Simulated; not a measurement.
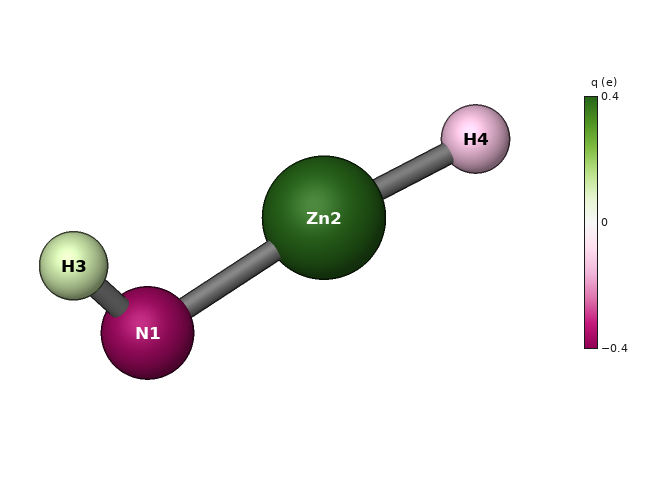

Atoms are coloured by their Mulliken charges. State: neutral, doublet. Computed geometry: PBE-D4/def2-SVP optimisation. No frequency run is at hand to confirm it as a minimum. Level of theory: UKS PBE-D4/def2-SVP.

Give the Mulliken charges atom by atom.

```tsv
atom	value (e)
N1	−0.37
Zn2	0.40
H3	0.12
H4	−0.14
```

Mulliken values depend strongly on the basis set and can even reverse the polarity of a bond.

The run behind this (4 atoms in its input) needed 18 s of wall time on 2 threads of Arm Neoverse V1. The host was shared, and the program was a development build.
